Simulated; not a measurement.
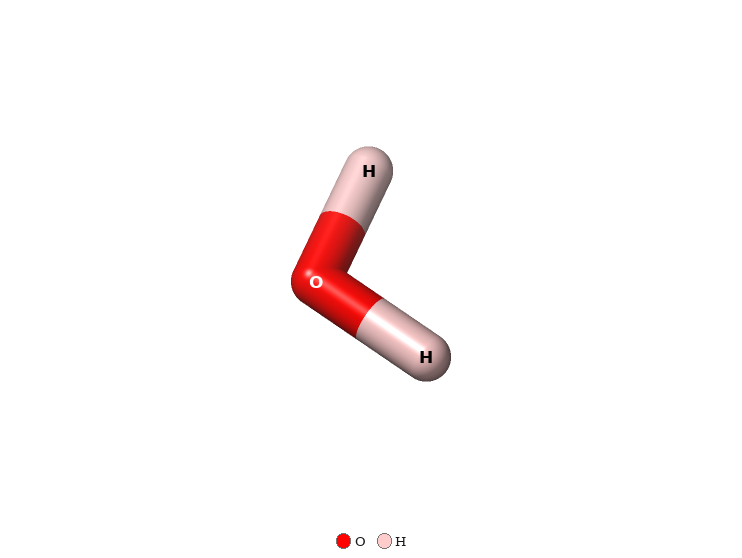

Source: calculation with the program.

A stick model of a molecule. Every bond is drawn as one stick, whatever its order.

What is the molecular formula?

H₂O, 3 atoms: 2 hydrogen and 1 oxygen.

Count the bonded pairs by element.

2 O–H. Sticks follow a distance rule.

What is the point group of this geometry?

C2v.

Time and hardware: the PBE0-D4/def2-TZVP relaxation behind this (3 atoms in its input) took 0.65 s of wall time on 4 threads of Arm Neoverse V2. The host was shared, so the time is rough. The program was a development build.
